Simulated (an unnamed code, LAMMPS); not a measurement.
# Free surface of ionic liquid ethylammonium methanesulfonate at 400 K (95 atoms): cheaper and dearer calculations compared, part 4 of 4

Aim: see how far forces, energy and gap of free surface of ionic liquid ethylammonium methanesulfonate at 400 K (95 atoms) move when the settings change, and what each change costs. A setting counts as converged where the r.m.s. difference of forces stays under 1 % of the r.m.s. force.

unnamed code; Kohn-Sham DFT, PBE+D3(BJ), PAW (set soft_2), plane waves.

The cell: 15 C, 5 N, 55 H, 5 S and 15 O. The network of contacts between molecules at the start is that of the classical potential that made the cell. Beside vacuum, support functions can miss their usual error bounds without a warning. Sampling is at Γ alone, for a cell whose shortest periodic width is 9 Å.

So far. Step 8 (Support functions high): The refusal is over memory: the job needs 9.52 GiB where 8.00 GiB were allowed. Step 9 (Another setting: crystal.symmetry.detect = false): Forces differ from the reference by 0.001 meV/Å r.m.s., 0 % of their size.

## 11. What the reference run shows

With the settings judged, the reference run is read for its physics.

Length of the force by element:

| element | coordination | atoms | mean length of the force (eV/Å) | spread | least | most |
| --- | --- | --- | --- | --- | --- | --- |
| C | all | 15 | 2.48 | 1.10 | 0.558 | 4.22 |
| H | all | 55 | 1.21 | 0.693 | 0.276 | 3.36 |
| N | all | 5 | 2.65 | 1.38 | 0.788 | 4.71 |
| O | all | 15 | 2.21 | 1.23 | 0.280 | 4.64 |
| S | all | 5 | 3.35 | 1.68 | 1.38 | 5.41 |

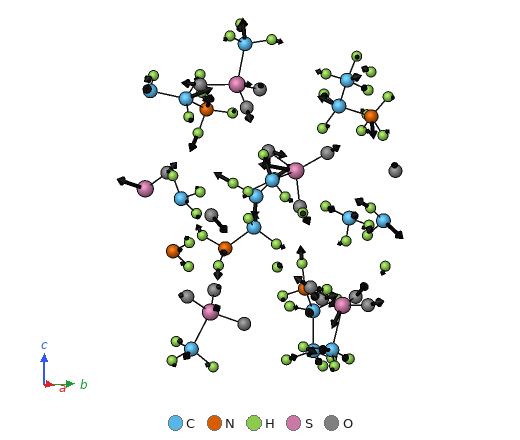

Forces as arrows; the longest in the cell is 5.41 eV/Å. Bonds to atoms that aren't drawn are left out. Some periodic images of atoms are drawn too.

Löwdin charges by element (they lack the spilled electrons, 0.052 e an atom on average):

```
element  coordination  atoms  mean charge (e)  spread   least    most
      C           all     15           -0.427   0.219  -0.702  -0.138
      H           all     55            0.244  0.0644   0.162   0.368
      N           all      5           -0.356  0.0139  -0.378  -0.338
      O           all     15           -0.811  0.0158  -0.839  -0.786
      S           all      5             2.37  0.0385    2.32    2.42
```

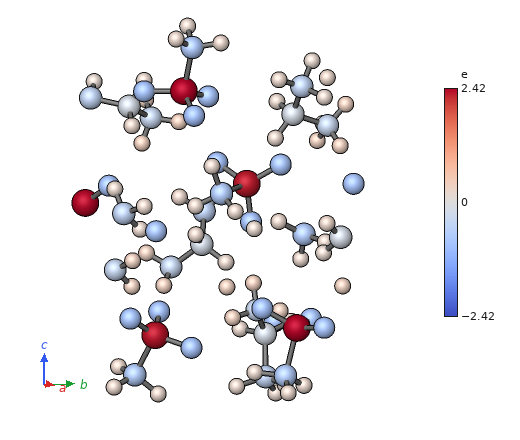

Atoms coloured by Löwdin charge. Bonds to atoms that aren't drawn are left out. Some periodic images of atoms are drawn too.

States in the cell by windows of 1 eV, zero at the Fermi level; the larger projections on atomic orbitals stand beside the total:

| from (eV) | to (eV) | total | O p | C p | H s | N p |
| --- | --- | --- | --- | --- | --- | --- |
| -10 | -9 | 5.5 | 0.9 | 0.5 | 1.3 | 1.1 |
| -9 | -8 | 18.8 | 2.2 | 2.2 | 4.3 | 7.0 |
| -8 | -7 | 7.2 | 0.8 | 1.2 | 1.3 | 2.3 |
| -7 | -6 | 19.1 | 4.5 | 5.4 | 2.6 | 2.3 |
| -6 | -5 | 28.9 | 8.2 | 8.0 | 4.1 | 2.2 |
| -5 | -4 | 24.4 | 3.9 | 11.6 | 6.5 | 1.1 |
| -4 | -3 | 25.1 | 4.6 | 11.7 | 6.8 | 1.1 |
| -3 | -2 | 24.7 | 16.4 | 3.7 | 3.0 | 0.5 |
| -2 | -1 | 23.1 | 18.2 | 2.5 | 0.9 | 0.2 |
| -1 | 0 | 14.1 | 12.7 | 0.8 | 0.2 | 0.1 |
| 0 | 1 | 0.6 | 0.6 | 0.0 | 0.0 | 0.0 |
| 1 | 4 | 0.0 | 0.0 | 0.0 | 0.0 | 0.0 |
| 4 | 5 | 5.9 | 0.1 | 0.2 | 1.8 | 0.0 |

The curve was stored every 0.100 eV, coarse against its broadening of 0.08 eV, so these counts are rough.

With fixed occupations the program's Fermi level is the highest filled level; weight inside the gap is the broadening of levels at its edges.

Between -24 and -10 eV lie 69 more states.

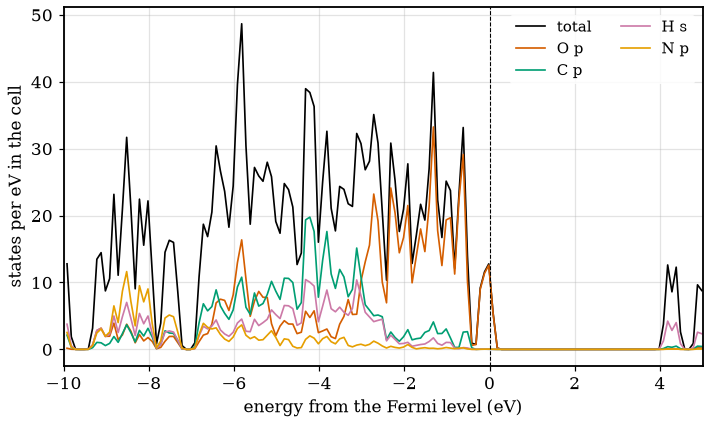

Total and projected density of states, with the broadening of the input.

The levels nearest the highest filled one (over half full), pooled over k-points and spins:

```csv
level less the highest filled one (eV),occupation
-0.756,2
-0.655,2
-0.624,2
-0.565,2
-0.167,2
0,2
4.18,0
4.37,0
4.93,0
5.46,0
5.53,0
5.61,0
```

Planar average of the electrostatic potential energy along the normal, with the Fermi level as zero, after a running mean with a triangular window 4 Å wide at its base:

```
height (Å)  potential energy (eV)
       0.0                   5.23
       0.9                   5.21
       1.7                   5.20
       2.6                   5.13
       3.5                   4.65
       4.4                   3.70
       5.2                   2.51
       6.1                   1.46
       7.0                   0.78
       7.8                   0.95
       8.7                   1.40
       9.6                   1.27
      10.5                   0.61
      11.2                   0.55
      12.1                   1.35
      12.9                   2.29
      13.8                   2.09
      14.7                   1.18
      15.5                   1.20
      16.4                   2.57
      17.3                   3.93
      18.2                   4.74
      19.0                   5.08
      19.9                   5.23
      20.8                   5.24
      21.6                   5.23
```

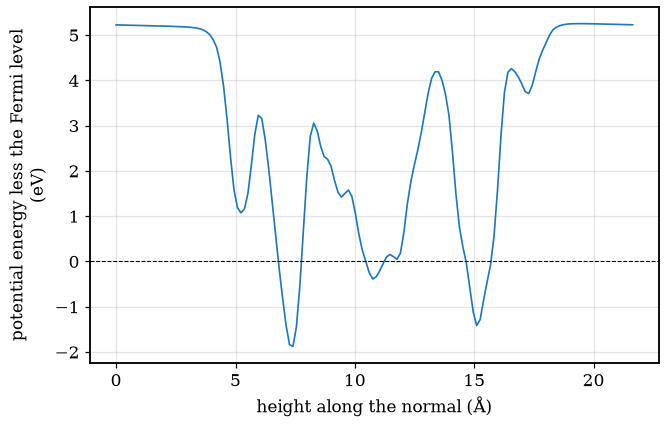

Planar average of the electrostatic potential energy; the dashed line is the Fermi level.

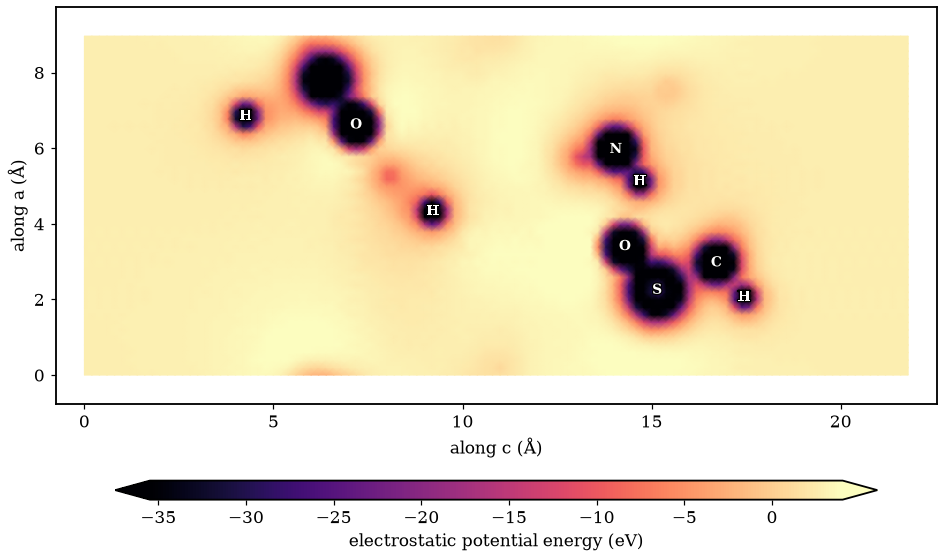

Electrostatic potential energy in the ca plane at fractional y = 0.290, with atoms of H and N and O and C and S within 0.2 Å of it. With pseudopotentials it is smooth inside the atoms' cores, unlike the true potential. The map starts off the cell's origin, so that atoms lie inside it.

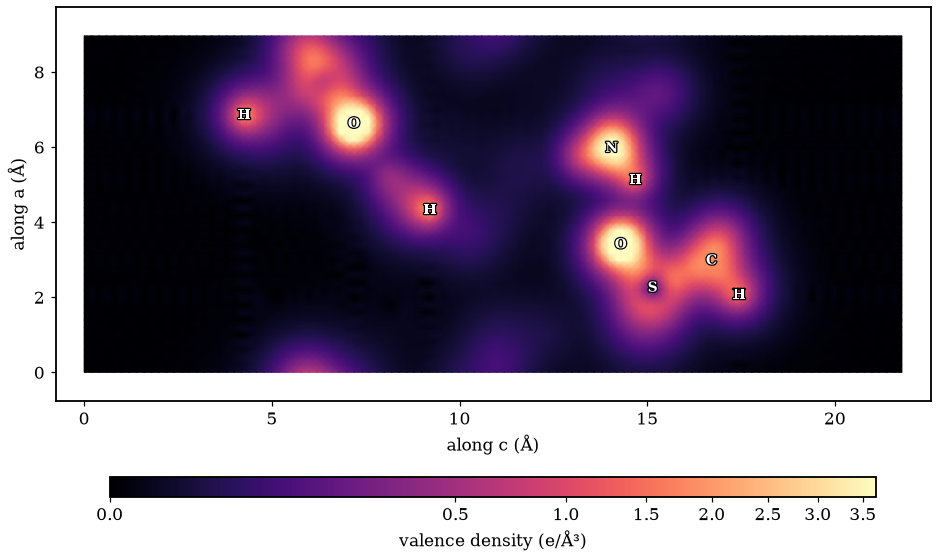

Valence density in the ca plane at fractional y = 0.290, with atoms of H and N and O and C and S within 0.2 Å of it. It is the smooth field of the valence electrons, not physical close to the nuclei. The map starts off the cell's origin, so that atoms lie inside it. The colour scale is stretched toward low values.

Mean Löwdin charges: C -0.43, H +0.24, N -0.36, O -0.81, S +2.37 e (they miss 1.9 % of the electrons, so they add up to more than the cell's charge). The largest share in the top eV of filled states is O p (92 % of the projected weight), and in the lowest eV of empty states H s (58 % of the projected weight).

## 12. Local order

These statistics describe the geometry on which the runs were made.

Normalised to the volume that the atoms fill. g(r), total and by pair (bins of 0.2 Å):

```csv
r (Å),total,H-H,H-C,H-O,H-N,H-S,C-C
0.90,0.34,0.00,0.00,0.00,5.55,0.00,0.00
1.10,4.72,0.00,19.45,0.00,19.09,0.00,0.00
1.30,0.00,0.00,0.00,0.00,0.00,0.00,0.00
1.50,1.35,0.27,0.00,0.00,0.00,0.00,9.56
1.70,1.53,3.46,0.00,1.40,0.00,0.00,0.00
1.90,0.84,1.49,0.32,1.02,0.45,0.00,0.00
2.10,1.07,0.30,3.98,0.26,3.26,0.00,0.00
2.30,1.02,1.24,0.94,0.10,0.67,3.56,0.00
2.50,1.23,1.31,0.18,1.12,1.11,1.13,0.00
2.70,0.95,1.02,0.73,1.19,0.74,0.48,0.00
2.90,0.74,0.65,0.35,1.69,0.44,0.84,0.00
3.10,0.91,1.12,0.43,1.58,0.36,1.62,0.00
3.30,0.84,0.63,0.70,1.84,0.65,0.33,0.00
3.50,1.04,0.94,0.67,1.65,1.29,1.75,0.34
3.70,0.83,0.79,0.60,1.11,0.76,1.02,0.93
3.90,0.79,0.72,0.93,0.58,0.45,1.26,0.29
4.10,0.99,0.78,0.91,1.19,0.74,0.63,0.99
4.30,0.97,0.99,0.80,1.14,0.86,1.25,0.68
4.50,1.05,0.85,0.96,1.07,1.22,2.11,0.85
4.70,0.98,0.86,0.85,1.04,1.21,1.51,1.57
4.90,1.06,1.01,0.74,1.20,1.03,0.95,1.27
5.10,1.01,0.95,0.97,1.16,1.21,0.88,1.16
5.30,1.15,0.99,1.23,0.94,1.20,1.27,0.93
5.50,1.05,0.94,1.18,1.10,1.10,0.70,1.43
5.70,0.94,0.91,0.91,0.94,0.97,0.92,1.20
5.90,0.89,0.92,0.98,0.71,1.12,1.16,0.87
6.10,0.88,0.91,1.11,0.71,0.94,0.95,1.04
6.30,0.89,0.88,0.86,0.79,0.93,0.67,1.52
```

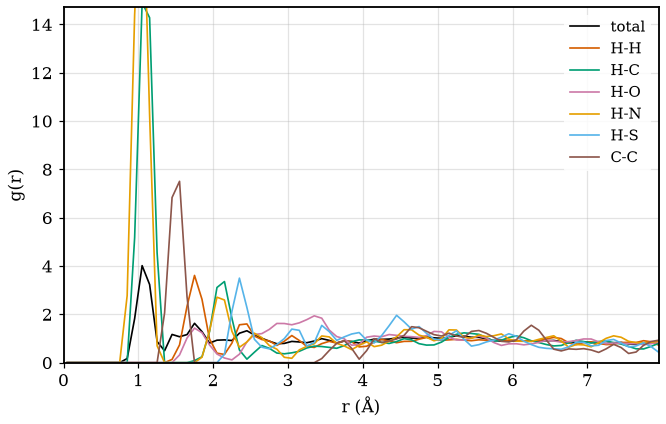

Pair distribution functions, lightly smoothed, with peaks cut at 14.

Bonds by pair of elements; cutoffs follow the first minimum of g(r), held within bounds set by covalent radii, and pairs that aren't listed don't count as bonded:

```csv
pair A-B,cutoff (Å),bonds,mean length (Å),spread (Å),shortest (Å),B about A,A about B
H-C,1.34,40,1.10,0.04,1.01,0.727,2.67
H-N,1.27,15,1.04,0.032,0.978,0.273,3
C-C,1.85,5,1.50,0.039,1.44,0.667,0.667
C-N,1.79,5,1.48,0.048,1.42,0.333,1
C-S,2.21,5,1.78,0.041,1.73,0.333,1
O-S,1.93,15,1.45,0.03,1.42,1,3
```

How many atoms have how many bonded neighbours:

| element | mean | 1 | 4 |
| --- | --- | --- | --- |
| C | 4 | 0 | 15 |
| H | 1 | 55 | 0 |
| N | 4 | 0 | 5 |
| O | 1 | 15 | 0 |
| S | 4 | 0 | 5 |

For some of the pairs, g(r) has its first main peak near 1.75 Å (H-H), 1.10 Å (H-C), 1.78 Å (H-O), 1.03 Å (H-N), 2.38 Å (H-S) and 1.50 Å (C-C). By these cutoffs all C atoms have 4, all H atoms have 1, all N atoms have 4 and all O atoms have 1 bonded neighbour.

The surroundings of H18, picked at random, nearest first, numbered as they follow in the input and with coordinates relative to it.

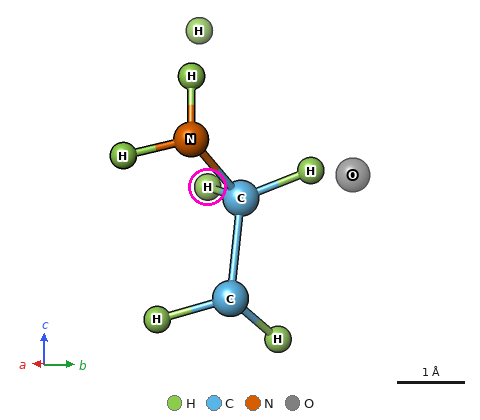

The atoms of the table, within 2.7 Å (arrows a, b, c point along x, y, z); some may hide others; the central atom is ringed.

| atom | x | y | z | distance (Å) | bonds | Löwdin charge (e) | Fx | Fy | Fz (eV/Å) |
| --- | --- | --- | --- | --- | --- | --- | --- | --- | --- |
| H18 | 0.00 | 0.00 | 0.00 | 0.00 | 1 | 0.20 | -0.03 | 0.85 | -0.19 |
| C13 | 0.82 | 0.74 | -0.16 | 1.12 | 4 | -0.15 | -2.26 | -0.22 | -0.42 |
| H19 | 0.49 | 1.74 | 0.27 | 1.83 | 1 | 0.21 | 0.27 | -0.93 | -0.84 |
| N14 | 1.84 | 0.23 | 0.72 | 1.99 | 4 | -0.34 | 4.46 | 0.86 | -1.22 |
| C12 | 1.16 | 0.70 | -1.67 | 2.15 | 4 | -0.44 | -0.37 | -0.34 | -0.37 |
| H20 | 1.61 | 0.16 | 1.67 | 2.33 | 1 | 0.37 | -0.96 | -0.01 | 2.26 |
| H21 | 2.24 | -0.72 | 0.46 | 2.39 | 1 | 0.35 | -0.46 | 0.15 | -0.50 |
| H15 | 1.35 | -0.39 | -2.01 | 2.45 | 1 | 0.19 | -0.61 | 1.43 | 0.43 |
| H8 | -0.73 | -0.37 | 2.35 | 2.49 | 1 | 0.19 | -0.06 | 0.87 | -0.39 |
| H17 | 0.33 | 1.22 | -2.28 | 2.61 | 1 | 0.20 | 0.94 | -1.01 | 0.90 |
| O59 | -2.13 | 1.68 | 0.21 | 2.72 | 1 | -0.80 | 2.31 | 1.56 | 0.56 |

The column of bonds counts only the pairs H-C within 1.34 Å, H-N within 1.27 Å, C-C within 1.85 Å, C-N within 1.79 Å, C-S within 2.21 Å, O-S within 1.93 Å; other neighbours, such as metal atoms beside each other in a compound, aren't counted, and periodic images can show an atom twice.

## 13. What came out

- free energy per atom: -206.1848 eV/atom
- r.m.s. force component: 1.226 eV/Å
- gap (highest filled to lowest empty level): 4.181 eV
- wall time of the 5 DFT runs: 5.4 min

In words: Tightening the reference moves its forces by 0.29 % with cutting off the images along the normal, within the tolerance. No finished run tests a higher cutoff or a denser k-mesh on its own, so convergence there is open. Of the other numerical variants, crystal.symmetry.detect = false (0 %) and support functions medium (0.48 %) stay within 1 % of the reference. The change to functional HSE06+D3(BJ) moves the forces by 308 meV/Å r.m.s. (25 %). At 95 atoms the run with support functions medium takes roughly 9.0 times the time of plane waves (whose run also made extra analyses, so the like-for-like ratio is larger), in 17 SCF cycles against 9. In energy the support functions at preset levels lie below plane waves at 420 eV. Their grid holds more waves than that cutoff, so part of the difference is likely the reference's own basis error. The gap changes by +1.44 eV with HSE06 (besides, the parameters of the dispersion term change with the functional).

In the run with isolated slab (cell lengthened by the program): the potential stands 5.30 eV above the highest filled level over the upper face and 5.10 eV under the lower one, a reading of the ionisation potential at this level; the difference is the slab's dipole. In the reference run: the highest filled and lowest empty levels differ by 4.18 eV (at Γ alone); a semilocal functional tends to put such gaps too low. With the cutoffs above, all C atoms have 4, all H atoms have 1, all N atoms have 4 and all O atoms have 1 bonded neighbour.

**Limits.** The force components of 1.2 eV/Å r.m.s. hold both thermal displacement and the mismatch between the potential that made the cell and DFT, above all in bond lengths inside molecules.

Wall times in the study that this comes from, which may hold more runs than are used here (H11C3SNO3, 95 atoms), on shared hosts:

| program | run | level | k-mesh | cutoff | hardware | runs | wall time |
| --- | --- | --- | --- | --- | --- | --- | --- |
| unnamed code | SCF and DOS | PBE+D3(BJ) | 1×1×1 | 420 eV | 4 threads of Arm Neoverse V2 | 3 | 13 to 33 s each |
| unnamed code | SCF and DOS | PBE+D3(BJ), medium-accuracy support functions | 1×1×1 | 464 eV | 4 threads of Arm Neoverse V2 | 1 | 2 min |
| unnamed code | SCF and DOS | HSE06+D3(BJ) | 1×1×1 | 420 eV | 4 threads of Arm Neoverse V2 | 1 | 2.4 min |

[Logs are printed without paths, hosts, clocks, repeated set-up lines and the standing remarks that a program may print on its own settings, such as how far it seeks lower states.]

[Hosts, paths, dates, database ids (printed as entryN), source tags and the programs' standing remarks are cut or masked in the printed files.]
